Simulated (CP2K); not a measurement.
# Near-edge X-ray absorption of oxirane by TDDFT, part 2 of 2

Wanted: line positions and strengths at the O K and C K edges of oxirane.

CP2K 2026.2; core excitations of oxirane by linear-response TDDFT with core-valence separation.

So far. Step 4 (GW2X correction, O K edge): Against PBEh(45%) in aug-cc-pVTZ, the leading line moves by +2.98 eV, to 533.32 eV. Step 6 (GW2X correction, C K edge): Against PBEh(45%) in aug-cc-pVTZ, the leading line moves by +5.21 eV, to 289.65 eV.

### 7. Another functional, O K edge

Level of this step: core excitations by linear-response TDDFT with core-valence separation, all-electron GAPW, PBE (CP2K).

Changed: functional from PBEh(45%) to PBE.

Input file run.inp:

```
&GLOBAL
  PROJECT mol
  RUN_TYPE ENERGY
  PRINT_LEVEL LOW
&END GLOBAL
&FORCE_EVAL
  &DFT
    BASIS_SET_FILE_NAME EMSL_BASIS_SETS
    POTENTIAL_FILE_NAME POTENTIAL
    AUTO_BASIS RI_XAS MEDIUM
    CHARGE 0
    &MGRID
      CUTOFF 300
      REL_CUTOFF 50
      NGRIDS 5
    &END MGRID
    &QS
      METHOD GAPW
    &END QS
    &POISSON
      PERIODIC NONE
      PSOLVER WAVELET
    &END POISSON
    &SCF
      SCF_GUESS ATOMIC
      EPS_SCF 1.0E-07
      MAX_SCF 60
    &END SCF
    &XC
      &XC_FUNCTIONAL
        &PBE
        &END PBE
      &END XC_FUNCTIONAL
    &END XC
    &XAS_TDP
      &DONOR_STATES
        DEFINE_EXCITED BY_INDEX
        ATOM_LIST 3
        STATE_TYPES 1s
        N_SEARCH 3
        LOCALIZE
      &END DONOR_STATES
      TAMM_DANCOFF T
      N_EXCITED 30
      GRID O 150 200
      &KERNEL
        RI_REGION 3
        &XC_FUNCTIONAL
          &PBE
          &END PBE
        &END XC_FUNCTIONAL
      &END KERNEL
    &END XAS_TDP
    &LOCALIZE
    &END LOCALIZE
  &END DFT
  &SUBSYS
    &CELL
      ABC 11 11 11
      PERIODIC NONE
    &END CELL
    &TOPOLOGY
      &CENTER_COORDINATES
      &END CENTER_COORDINATES
    &END TOPOLOGY
    &COORD
      C     0.736087    0.021214   -0.051233
      C    -0.735933   -0.014231   -0.054957
      O    -0.001181   -0.071349    1.190880
      H     1.251590    0.971511   -0.211109
      H     1.295556   -0.877506   -0.325653
      H    -1.249606   -0.939369   -0.331119
      H    -1.296512    0.909731   -0.216809
    &END COORD
    &KIND C
      BASIS_SET aug-cc-pVTZ
      POTENTIAL ALL
    &END KIND
    &KIND O
      BASIS_SET aug-cc-pVTZ
      POTENTIAL ALL
    &END KIND
    &KIND H
      BASIS_SET aug-cc-pVTZ
      POTENTIAL ALL
    &END KIND
  &END SUBSYS
&END FORCE_EVAL
```

On the command line:

```
OMP_NUM_THREADS=2 cp2k.psmp -i run.inp -o run.out
```

Numbers of over 12 decimals in the logs are rounded to 6 here.

Log:

```text
 [... SCF ...]
 Total energy:                                              -153.665086
 [...]
  # Start of calculations for donor state of type 1s for atom   3 of kind O
    The following localized MO(s) have been associated with the donor state(s)
    based on the overlap with the components of a minimal STO basis:
                                             Spin   MO index     overlap(sum)
                                                1          1          0.99794
    The next best overlap for spin 1 is 0.00000 for MO with index    1
    Mulliken population analysis retricted to the associated MO(s) yields:
                                                  Spin  MO index     charge
                                                     1         1      0.998
    Calculations done:
    First singlet XAS excitation energy (eV):                510.491077
  !===========================================================================!
  !     End of TDDFPT driven X-rays absorption spectroscopy calculations      !
  !===========================================================================!
 ENERGY| Total FORCE_EVAL ( QS ) energy [hartree]           -153.665086
```

Wall time 24 s (2 threads of Arm Neoverse V1, shared host); peak memory 1.1 GiB; 40 s of CPU time.

For O3 the rule picks another line of the list in the two runs, so no shift is given.

### 8. Another functional, C K edge

Changed: functional from PBEh(45%) to BHandHLYP.

Input file run.inp:

```
&GLOBAL
  PROJECT mol
  RUN_TYPE ENERGY
  PRINT_LEVEL LOW
&END GLOBAL
&FORCE_EVAL
  &DFT
    BASIS_SET_FILE_NAME EMSL_BASIS_SETS
    POTENTIAL_FILE_NAME POTENTIAL
    AUTO_BASIS RI_XAS MEDIUM
    CHARGE 0
    &MGRID
      CUTOFF 300
      REL_CUTOFF 50
      NGRIDS 5
    &END MGRID
    &QS
      METHOD GAPW
    &END QS
    &POISSON
      PERIODIC NONE
      PSOLVER WAVELET
    &END POISSON
    &SCF
      SCF_GUESS ATOMIC
      EPS_SCF 1.0E-07
      MAX_SCF 60
    &END SCF
    &XC
      &XC_FUNCTIONAL
        &HYB_GGA_XC_BHANDHLYP
        &END HYB_GGA_XC_BHANDHLYP
      &END XC_FUNCTIONAL
      &HF
        FRACTION 0.5
        &MEMORY
          MAX_MEMORY 3000
        &END MEMORY
      &END HF
    &END XC
    &XAS_TDP
      &DONOR_STATES
        DEFINE_EXCITED BY_INDEX
        ATOM_LIST 1
        STATE_TYPES 1s
        N_SEARCH 3
        LOCALIZE
      &END DONOR_STATES
      TAMM_DANCOFF T
      N_EXCITED 30
      GRID C 150 200
      &KERNEL
        RI_REGION 3
        &XC_FUNCTIONAL
          &HYB_GGA_XC_BHANDHLYP
          &END HYB_GGA_XC_BHANDHLYP
        &END XC_FUNCTIONAL
        &EXACT_EXCHANGE
          FRACTION 0.5
        &END EXACT_EXCHANGE
      &END KERNEL
    &END XAS_TDP
    &LOCALIZE
    &END LOCALIZE
  &END DFT
  &SUBSYS
    &CELL
      ABC 11 11 11
      PERIODIC NONE
    &END CELL
    &TOPOLOGY
      &CENTER_COORDINATES
      &END CENTER_COORDINATES
    &END TOPOLOGY
    &COORD
      C     0.736087    0.021214   -0.051233
      C    -0.735933   -0.014231   -0.054957
      O    -0.001181   -0.071349    1.190880
      H     1.251590    0.971511   -0.211109
      H     1.295556   -0.877506   -0.325653
      H    -1.249606   -0.939369   -0.331119
      H    -1.296512    0.909731   -0.216809
    &END COORD
    &KIND C
      BASIS_SET aug-cc-pVTZ
      POTENTIAL ALL
    &END KIND
    &KIND O
      BASIS_SET aug-cc-pVTZ
      POTENTIAL ALL
    &END KIND
    &KIND H
      BASIS_SET aug-cc-pVTZ
      POTENTIAL ALL
    &END KIND
  &END SUBSYS
&END FORCE_EVAL
```

Log:

```text
 [... SCF ...]
 Total energy:                                              -153.754944
 [...]
  # Start of calculations for donor state of type 1s for atom   1 of kind C
    The following localized MO(s) have been associated with the donor state(s)
    based on the overlap with the components of a minimal STO basis:
                                             Spin   MO index     overlap(sum)
                                                1          2          0.99936
    The next best overlap for spin 1 is 0.00000 for MO with index    1
    Mulliken population analysis retricted to the associated MO(s) yields:
                                                  Spin  MO index     charge
                                                     1         2      1.000
    Calculations done:
    First singlet XAS excitation energy (eV):                286.401645
  !===========================================================================!
  !     End of TDDFPT driven X-rays absorption spectroscopy calculations      !
  !===========================================================================!
 ENERGY| Total FORCE_EVAL ( QS ) energy [hartree]           -153.754944
```

Wall time 68 s (2 threads); peak memory 2.8 GiB; 2.1 min of CPU time.

Against PBEh(45%) in aug-cc-pVTZ, the leading line moves by +1.96 eV, to 286.40 eV; the strength of C1's goes from 0.0462 to 0.0504.

### 9. Another basis, O K edge

Changed: basis from aug-cc-pVTZ to aug-pc-1.

Input file run.inp:

```
&GLOBAL
  PROJECT mol
  RUN_TYPE ENERGY
  PRINT_LEVEL LOW
&END GLOBAL
&FORCE_EVAL
  &DFT
    BASIS_SET_FILE_NAME EMSL_BASIS_SETS
    POTENTIAL_FILE_NAME POTENTIAL
    AUTO_BASIS RI_XAS MEDIUM
    CHARGE 0
    &MGRID
      CUTOFF 300
      REL_CUTOFF 50
      NGRIDS 5
    &END MGRID
    &QS
      METHOD GAPW
    &END QS
    &POISSON
      PERIODIC NONE
      PSOLVER WAVELET
    &END POISSON
    &SCF
      SCF_GUESS ATOMIC
      EPS_SCF 1.0E-07
      MAX_SCF 60
    &END SCF
    &XC
      &XC_FUNCTIONAL
        &HYB_GGA_XC_PBEH
          _BETA 0.45
        &END HYB_GGA_XC_PBEH
      &END XC_FUNCTIONAL
      &HF
        FRACTION 0.45
        &MEMORY
          MAX_MEMORY 3000
        &END MEMORY
      &END HF
    &END XC
    &XAS_TDP
      &DONOR_STATES
        DEFINE_EXCITED BY_INDEX
        ATOM_LIST 3
        STATE_TYPES 1s
        N_SEARCH 3
        LOCALIZE
      &END DONOR_STATES
      TAMM_DANCOFF T
      N_EXCITED 30
      GRID O 150 200
      &KERNEL
        RI_REGION 3
        &XC_FUNCTIONAL
          &HYB_GGA_XC_PBEH
            _BETA 0.45
          &END HYB_GGA_XC_PBEH
        &END XC_FUNCTIONAL
        &EXACT_EXCHANGE
          FRACTION 0.45
        &END EXACT_EXCHANGE
      &END KERNEL
    &END XAS_TDP
    &LOCALIZE
    &END LOCALIZE
  &END DFT
  &SUBSYS
    &CELL
      ABC 11 11 11
      PERIODIC NONE
    &END CELL
    &TOPOLOGY
      &CENTER_COORDINATES
      &END CENTER_COORDINATES
    &END TOPOLOGY
    &COORD
      C     0.736087    0.021214   -0.051233
      C    -0.735933   -0.014231   -0.054957
      O    -0.001181   -0.071349    1.190880
      H     1.251590    0.971511   -0.211109
      H     1.295556   -0.877506   -0.325653
      H    -1.249606   -0.939369   -0.331119
      H    -1.296512    0.909731   -0.216809
    &END COORD
    &KIND C
      BASIS_SET aug-pc-1
      POTENTIAL ALL
    &END KIND
    &KIND O
      BASIS_SET aug-pc-1
      POTENTIAL ALL
    &END KIND
    &KIND H
      BASIS_SET aug-pc-1
      POTENTIAL ALL
    &END KIND
  &END SUBSYS
&END FORCE_EVAL
```

Log:

```text
 [... SCF ...]
 Total energy:                                              -153.599154
 [...]
  # Start of calculations for donor state of type 1s for atom   3 of kind O
    The following localized MO(s) have been associated with the donor state(s)
    based on the overlap with the components of a minimal STO basis:
                                             Spin   MO index     overlap(sum)
                                                1          1          0.99689
    The next best overlap for spin 1 is 0.00000 for MO with index    1
    Mulliken population analysis retricted to the associated MO(s) yields:
                                                  Spin  MO index     charge
                                                     1         1      0.997
    Calculations done:
    First singlet XAS excitation energy (eV):                530.059202
  !===========================================================================!
  !     End of TDDFPT driven X-rays absorption spectroscopy calculations      !
  !===========================================================================!
 ENERGY| Total FORCE_EVAL ( QS ) energy [hartree]           -153.599154
```

Elapsed: 27 s, on 2 threads; peak memory 1.1 GiB.

Against PBEh(45%) in aug-cc-pVTZ, the leading line moves by -0.28 eV, to 530.06 eV.

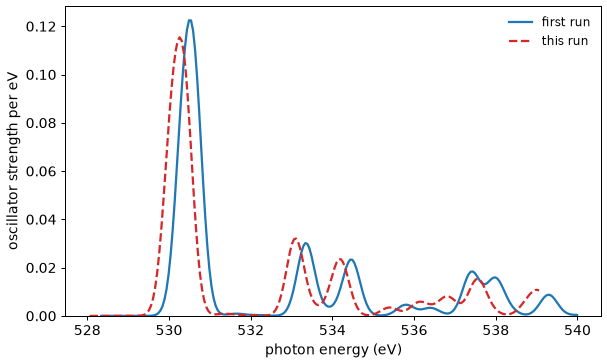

This run beside the first.

### 10. GW2X on another functional, C K edge

Changed: functional from PBEh(45%) to BHandHLYP and GW2X switched on. The orbitals of the earlier run with this functional and basis are copied in, so most of the SCF is skipped.

Input file run.inp:

```
&GLOBAL
  PROJECT mol
  RUN_TYPE ENERGY
  PRINT_LEVEL LOW
&END GLOBAL
&FORCE_EVAL
  &DFT
    BASIS_SET_FILE_NAME EMSL_BASIS_SETS
    POTENTIAL_FILE_NAME POTENTIAL
    AUTO_BASIS RI_XAS MEDIUM
    CHARGE 0
    &MGRID
      CUTOFF 300
      REL_CUTOFF 50
      NGRIDS 5
    &END MGRID
    &QS
      METHOD GAPW
    &END QS
    &POISSON
      PERIODIC NONE
      PSOLVER WAVELET
    &END POISSON
    &SCF
      SCF_GUESS RESTART
      EPS_SCF 1.0E-07
      MAX_SCF 60
    &END SCF
    &XC
      &XC_FUNCTIONAL
        &HYB_GGA_XC_BHANDHLYP
        &END HYB_GGA_XC_BHANDHLYP
      &END XC_FUNCTIONAL
      &HF
        FRACTION 0.5
        &MEMORY
          MAX_MEMORY 3000
        &END MEMORY
      &END HF
    &END XC
    &XAS_TDP
      &DONOR_STATES
        DEFINE_EXCITED BY_INDEX
        ATOM_LIST 1
        STATE_TYPES 1s
        N_SEARCH 3
        LOCALIZE
      &END DONOR_STATES
      TAMM_DANCOFF T
      N_EXCITED 30
      GRID C 150 200
      &KERNEL
        RI_REGION 3
        &XC_FUNCTIONAL
          &HYB_GGA_XC_BHANDHLYP
          &END HYB_GGA_XC_BHANDHLYP
        &END XC_FUNCTIONAL
        &EXACT_EXCHANGE
          FRACTION 0.5
        &END EXACT_EXCHANGE
      &END KERNEL
      &GW2X
      &END GW2X
    &END XAS_TDP
    &LOCALIZE
    &END LOCALIZE
  &END DFT
  &SUBSYS
    &CELL
      ABC 11 11 11
      PERIODIC NONE
    &END CELL
    &TOPOLOGY
      &CENTER_COORDINATES
      &END CENTER_COORDINATES
    &END TOPOLOGY
    &COORD
      C     0.736087    0.021214   -0.051233
      C    -0.735933   -0.014231   -0.054957
      O    -0.001181   -0.071349    1.190880
      H     1.251590    0.971511   -0.211109
      H     1.295556   -0.877506   -0.325653
      H    -1.249606   -0.939369   -0.331119
      H    -1.296512    0.909731   -0.216809
    &END COORD
    &KIND C
      BASIS_SET aug-cc-pVTZ
      POTENTIAL ALL
    &END KIND
    &KIND O
      BASIS_SET aug-cc-pVTZ
      POTENTIAL ALL
    &END KIND
    &KIND H
      BASIS_SET aug-cc-pVTZ
      POTENTIAL ALL
    &END KIND
  &END SUBSYS
&END FORCE_EVAL
```

Log:

```text
 [... SCF ...]
 Total energy:                                              -153.754944
 [...]
  # Start of calculations for donor state of type 1s for atom   1 of kind C
    The following localized MO(s) have been associated with the donor state(s)
    based on the overlap with the components of a minimal STO basis:
                                             Spin   MO index     overlap(sum)
                                                1          2          0.99936
[...]
4                        0.000001
      Final GW2X shift for this donor MO (eV):   2.738732
    Calculations done:
    First singlet XAS excitation energy (eV):                289.140382
    Ionization potentials for XPS (GW2X):                    292.387632
  !===========================================================================!
  !     End of TDDFPT driven X-rays absorption spectroscopy calculations      !
  !===========================================================================!
 ENERGY| Total FORCE_EVAL ( QS ) energy [hartree]           -152.916483
```

Elapsed: 32 s, on 2 threads; peak memory 3.1 GiB.

The closing ENERGY line (-152.916 Ha) differs from the SCF total energy (-153.755 Ha); it is printed after the GW2X step and isn't used here.

Against PBEh(45%) in aug-cc-pVTZ, the leading line moves by +4.70 eV, to 289.14 eV.

```tsv
atom	GW2X shift (eV)	core ionisation energy (eV)	leading line (eV)	term value (eV)
C1	2.74	292.39	289.14	3.25
```

### 11. Another basis, O K edge

Changed: basis from aug-cc-pVTZ to pc-2.

Input file run.inp:

```
&GLOBAL
  PROJECT mol
  RUN_TYPE ENERGY
  PRINT_LEVEL LOW
&END GLOBAL
&FORCE_EVAL
  &DFT
    BASIS_SET_FILE_NAME EMSL_BASIS_SETS
    POTENTIAL_FILE_NAME POTENTIAL
    AUTO_BASIS RI_XAS MEDIUM
    CHARGE 0
    &MGRID
      CUTOFF 300
      REL_CUTOFF 50
      NGRIDS 5
    &END MGRID
    &QS
      METHOD GAPW
    &END QS
    &POISSON
      PERIODIC NONE
      PSOLVER WAVELET
    &END POISSON
    &SCF
      SCF_GUESS ATOMIC
      EPS_SCF 1.0E-07
      MAX_SCF 60
    &END SCF
    &XC
      &XC_FUNCTIONAL
        &HYB_GGA_XC_PBEH
          _BETA 0.45
        &END HYB_GGA_XC_PBEH
      &END XC_FUNCTIONAL
      &HF
        FRACTION 0.45
        &MEMORY
          MAX_MEMORY 3000
        &END MEMORY
      &END HF
    &END XC
    &XAS_TDP
      &DONOR_STATES
        DEFINE_EXCITED BY_INDEX
        ATOM_LIST 3
        STATE_TYPES 1s
        N_SEARCH 3
        LOCALIZE
      &END DONOR_STATES
      TAMM_DANCOFF T
      N_EXCITED 30
      GRID O 150 200
      &KERNEL
        RI_REGION 3
        &XC_FUNCTIONAL
          &HYB_GGA_XC_PBEH
            _BETA 0.45
          &END HYB_GGA_XC_PBEH
        &END XC_FUNCTIONAL
        &EXACT_EXCHANGE
          FRACTION 0.45
        &END EXACT_EXCHANGE
      &END KERNEL
    &END XAS_TDP
    &LOCALIZE
    &END LOCALIZE
  &END DFT
  &SUBSYS
    &CELL
      ABC 11 11 11
      PERIODIC NONE
    &END CELL
    &TOPOLOGY
      &CENTER_COORDINATES
      &END CENTER_COORDINATES
    &END TOPOLOGY
    &COORD
      C     0.736087    0.021214   -0.051233
      C    -0.735933   -0.014231   -0.054957
      O    -0.001181   -0.071349    1.190880
      H     1.251590    0.971511   -0.211109
      H     1.295556   -0.877506   -0.325653
      H    -1.249606   -0.939369   -0.331119
      H    -1.296512    0.909731   -0.216809
    &END COORD
    &KIND C
      BASIS_SET pc-2
      POTENTIAL ALL
    &END KIND
    &KIND O
      BASIS_SET pc-2
      POTENTIAL ALL
    &END KIND
    &KIND H
      BASIS_SET pc-2
      POTENTIAL ALL
    &END KIND
  &END SUBSYS
&END FORCE_EVAL
```

Log:

```text
 [... SCF ...]
 Total energy:                                              -153.683303
 [...]
  # Start of calculations for donor state of type 1s for atom   3 of kind O
    The following localized MO(s) have been associated with the donor state(s)
    based on the overlap with the components of a minimal STO basis:
                                             Spin   MO index     overlap(sum)
                                                1          1          0.99908
    The next best overlap for spin 1 is 0.00000 for MO with index    1
    Mulliken population analysis retricted to the associated MO(s) yields:
                                                  Spin  MO index     charge
                                                     1         1      1.000
    Calculations done:
    First singlet XAS excitation energy (eV):                530.222628
  !===========================================================================!
  !     End of TDDFPT driven X-rays absorption spectroscopy calculations      !
  !===========================================================================!
 ENERGY| Total FORCE_EVAL ( QS ) energy [hartree]           -153.683303
```

Run time: 34 s. Hardware: 2 threads; peak memory 1.3 GiB.

Against PBEh(45%) in aug-cc-pVTZ, the leading line moves by -0.12 eV, to 530.22 eV; the strength of O3's goes from 0.0343 to 0.0384. The next line of O3 over the strength cut lies 0.18 eV higher, against 0.28.

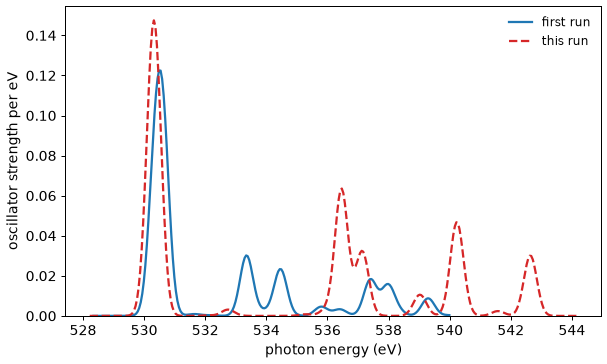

This run beside the first.

### 12. The O K edge level by level

```tsv
level	exact exchange (%)	O3 (eV)
PBE	0	512.03*
PBEh(45%)	45	530.34
PBEh(45%) + GW2X	45	533.32
```

Leading lines; a star marks one with a weaker line over the strength cut below it.

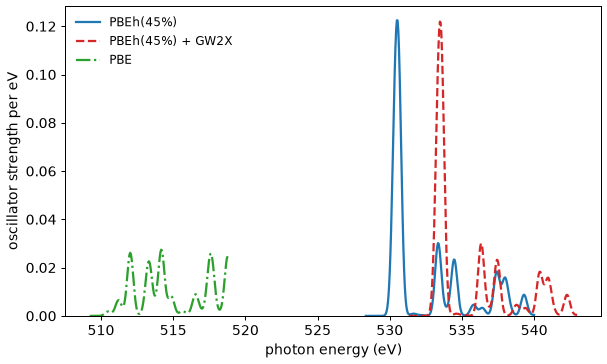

The spectrum at each level.

### 13. The C K edge level by level

```tsv
level	exact exchange (%)	C1 (eV)
PBEh(45%)	45	284.44
BHandHLYP	50	286.40
PBEh(45%) + GW2X	45	289.65
BHandHLYP + GW2X	50	289.14
```

Leading lines.

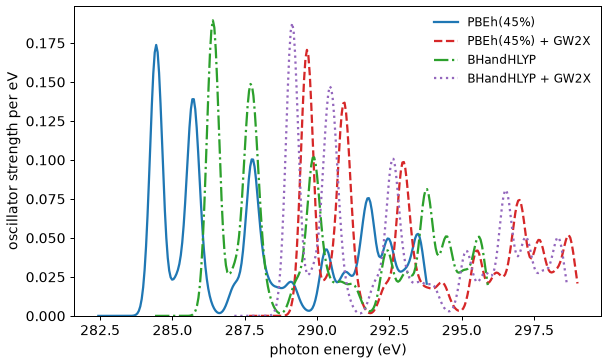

The spectrum at each level.

### 14. What came out

```
O 1s ionisation energy, PBEh(45%) + GW2X  : O3 536.15 eV
C 1s ionisation energy, PBEh(45%) + GW2X  : C1 292.45 eV
O K edge, leading lines, PBEh(45%) + GW2X : O3 533.32 eV
C K edge, leading lines, PBEh(45%) + GW2X : C1 289.65 eV
```

In words: With GW2X the ionisation energy of C1 follows the functional less (292.45 and 292.39 eV) than the term value does (2.80 and 3.25 eV). At the C K edge the leading line of C1 moves from 284.4 eV (PBEh(45%)) to 286.4 eV (BHandHLYP); with GW2X it lies at 289.6 eV (PBEh(45%)) and 289.1 eV (BHandHLYP). Lines are vertical, at one geometry, with no vibrational structure. GW2X ionisation energies and lines can be off by 1 to 2 eV either way, and a good line position may hide errors that cancel. These values hold no scalar relativity, about 0.4 eV for O 1s. Rydberg lines, and the discretised continuum above threshold, depend on the basis and the box.

[Banner, clock and machine lines of the logs are left out without a mark of their own.]

[Logs are printed without paths, hosts, clocks, repeated set-up lines and the standing remarks that a program may print on its own settings, such as how far it seeks lower states.]

[Hosts, paths, dates, database ids (printed as entryN), source tags and the programs' standing remarks are cut or masked in the printed files.]
